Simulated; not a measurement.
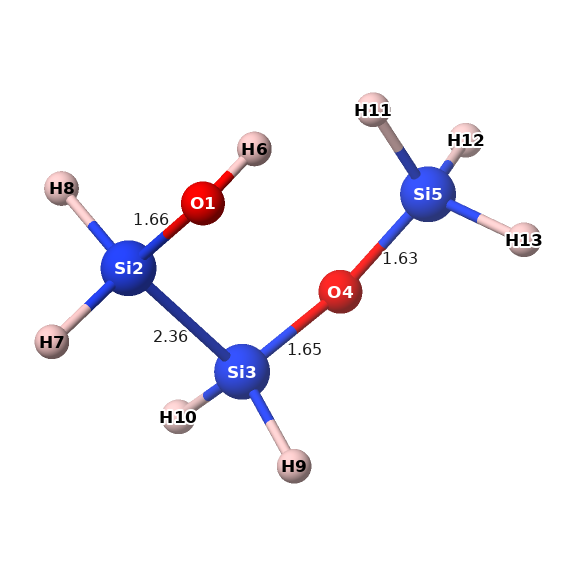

The numbers beside the sticks are distances in Å. Sticks don't show bond order. The computed structure is the end point of a PBE0-D4/def2-TZVP optimisation.

Question: Assign a bond order to each marked bond.

Answer: O1–Si2 single; Si2–Si3 single; Si3–O4 single; O4–Si5 single.

Question: Write the SMILES.

Answer: O[SiH2][SiH2]O[SiH3]

Run time: a run of the PBE0-D4/def2-TZVP relaxation behind this (13 atoms in its input) took 3.7 min of wall time on 4 threads of Arm Neoverse V1. The host was shared, so the time is rough. The program was a development build.
